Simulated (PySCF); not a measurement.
# wB97X-V/STO-3G run of CHO+ (SMILES C#[O+])

What is the vertical singlet–triplet gap of CHO+ at wB97X-V/STO-3G? Input form: a Python script.

The calculation is run with PySCF 2.14.0.

14 further runs of the same task are left out: 6 that didn't finish, 8 set aside as unsound or not needed.

### Step 1. Starting point

CHO+ has 3 atoms, charge +1, and is taken as a singlet. SMILES: `C#[O+]`. Geometry: relaxed at GFN2-xTB.

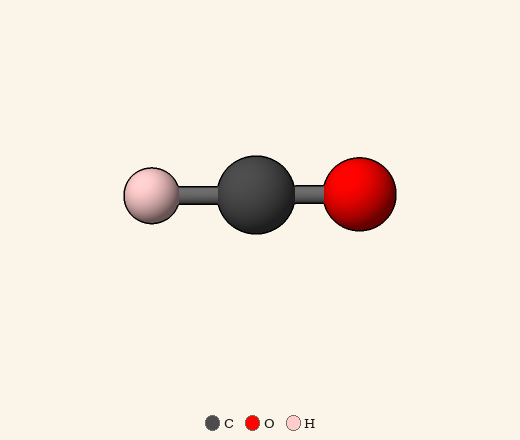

Viewed from a chosen angle; carbon dark grey, oxygen red, hydrogen pink.

### Step 2. A single-point energy at wB97X-V/STO-3G

Contents of run.py:

```python
# C#[O+]
from pyscf import gto, dft

mol = gto.M(
    atom=[
    ('C', (0.000660, 0.002380, 0.000800)),
    ('O', (0.164200, 1.060720, 0.207090)),
    ('H', (-0.164860, -1.063100, -0.207890)),
],
    basis='sto-3g',
    verbose=3,
    spin=0,
    charge=1,
    max_memory=1860,
)

mf = dft.RKS(mol, xc='wb97x-v')
mf.conv_tol = 1e-10
mf.grids.level = 5
mf.nlcgrids.level = 1
mf.kernel()
if not mf.converged:
    mf = mf.newton().run(mf.mo_coeff, mf.mo_occ)

energy = mf.e_tot
print('E = %.10f Eh' % energy)
```

Command:

```console
$ OMP_NUM_THREADS=1 python run.py
```

What it wrote:

```text
converged SCF energy = -112.020950353279
E = -112.0209503533 Eh
```

It took 5.7 s on 1 thread of Arm Neoverse V2, shared host; peak memory 0.15 GiB.

### Step 3. The triplet, same level

Contents of job.py:

```python
from pyscf import gto, dft

mol = gto.M(
    atom='''
C      0.000660     0.002380     0.000800
O      0.164200     1.060720     0.207090
H     -0.164860    -1.063100    -0.207890
''',
    charge=1,
    max_memory=1860,
    verbose=3,
    basis='sto-3g',
    spin=2,
)

myscf = dft.UKS(mol, xc='wb97x-v')
myscf.conv_tol = 1e-10
myscf.grids.level = 5
myscf.nlcgrids.level = 1
myscf.kernel()
if not myscf.converged:
    myscf = myscf.newton().run(myscf.mo_coeff, myscf.mo_occ)

etot = myscf.e_tot
print(f'total energy: {etot:.8f} hartree')
```

Command:

```console
$ OMP_NUM_THREADS=1 python job.py
```

What it wrote:

```text
WARN: HOMO 0.0914966183268743 >= LUMO -0.498856252200597

converged SCF energy = -111.687711374283  <S^2> = 2.0033792  2S+1 = 3.002252
total energy: -111.68771137 hartree
```

Run time: 9.6 s. Hardware: 1 thread of Arm Neoverse V2, shared host; peak memory 0.16 GiB.

### Step 4. Results

At wB97X-V/STO-3G:

```
                                        quantity          value
                           singlet: total energy  -112.02095 Eh
                            singlet: HOMO energy      -26.06 eV
                            singlet: LUMO energy       -6.75 eV
                          singlet: HOMO–LUMO gap       19.31 eV
                           triplet: total energy  -111.68771 Eh
     triplet: HOMO energy (highest over α and β)      -16.89 eV
      triplet: LUMO energy (lowest over α and β)      -15.83 eV
                                   triplet: ⟨S²⟩          2.003
vertical energy of the triplet above the singlet       9.068 eV
```

What this shows: At this shape the triplet lies 9.07 eV (209 kcal/mol) above the singlet. In a minimal basis such a difference can be off by several eV, whatever the method. Mulliken charges (triplet) run from +0.23 on O2 to +0.41 on C1; they depend strongly on the basis.
